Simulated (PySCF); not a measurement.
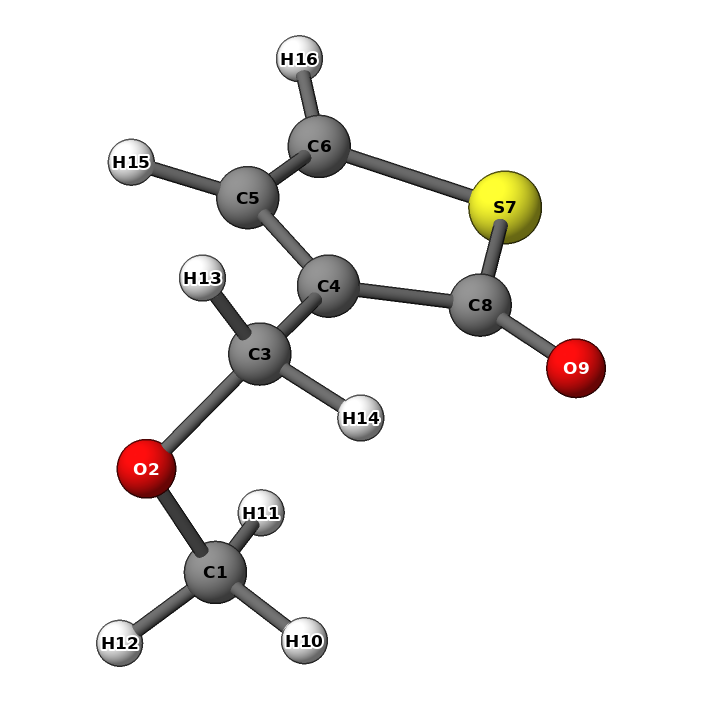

The questions are on isotropic NMR shieldings of the H atoms. The species has charge −1 and is a spin singlet. Geometry: a frame of a GFN2-xTB molecular-dynamics simulation, not a minimum. Properties computed with GIAO PBE0/pcSseg-1 NMR shielding, non-relativistic, gas phase (PySCF 2.14.0).

Q: Which H atom is the most shielded (lowest chemical shift)?

A: H12 (28.33 ppm).

Q: Which H atom is the least shielded (highest chemical shift)?

A: H15 (25.31 ppm).

Q: How wide is the range of H shifts?

A: 3.02 ppm.

List the isotropic NMR shieldings of the H atoms.

```json
{"atom": "H10", "σ (ppm)": "27.34"}
{"atom": "H11", "σ (ppm)": "27.48"}
{"atom": "H12", "σ (ppm)": "28.33"}
{"atom": "H13", "σ (ppm)": "27.60"}
{"atom": "H14", "σ (ppm)": "26.34"}
{"atom": "H15", "σ (ppm)": "25.31"}
{"atom": "H16", "σ (ppm)": "27.63"}
```

Run time: the PBE0/pcSseg-1 NMR shielding run behind this (16 atoms in its input) took 86 s on one thread (processor not recorded).
